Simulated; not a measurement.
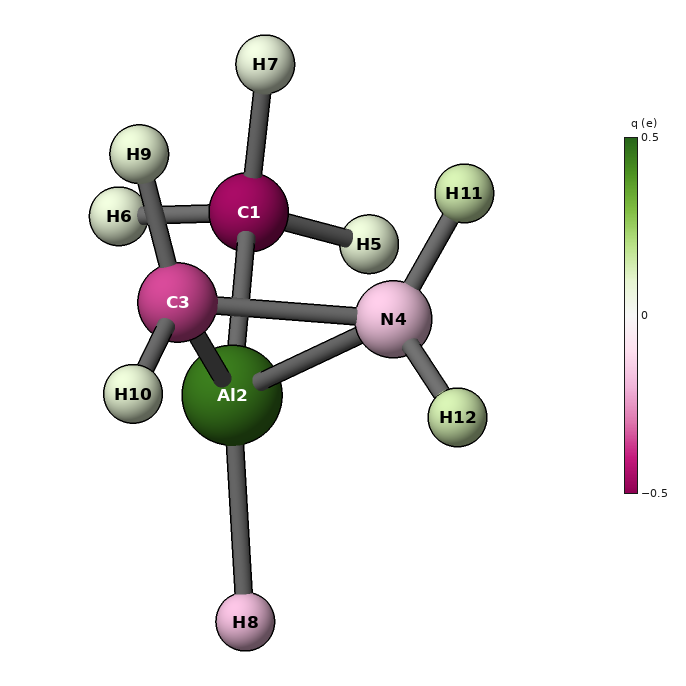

Atoms are coloured by their Mulliken charges. Computed geometry: PBE0-D4/def2-TZVP optimisation. Properties computed with RKS B3LYP-D4/def2-TZVPP.

Give the Mulliken charges atom by atom.

```json
{"atom": "C1", "value (e)": "−0.46"}
{"atom": "Al2", "value (e)": "0.45"}
{"atom": "C3", "value (e)": "−0.35"}
{"atom": "N4", "value (e)": "−0.16"}
{"atom": "H5", "value (e)": "0.08"}
{"atom": "H6", "value (e)": "0.08"}
{"atom": "H7", "value (e)": "0.07"}
{"atom": "H8", "value (e)": "−0.18"}
{"atom": "H9", "value (e)": "0.09"}
{"atom": "H10", "value (e)": "0.09"}
{"atom": "H11", "value (e)": "0.14"}
{"atom": "H12", "value (e)": "0.14"}
```

Mulliken values depend strongly on the basis set and can even reverse the polarity of a bond.

Cost: the B3LYP-D4/def2-TZVPP single point behind this (12 atoms in its input) needed 6 s on 2 threads of Intel Xeon Platinum 8223CL. The host was shared, so the time is rough. The program was a development build.
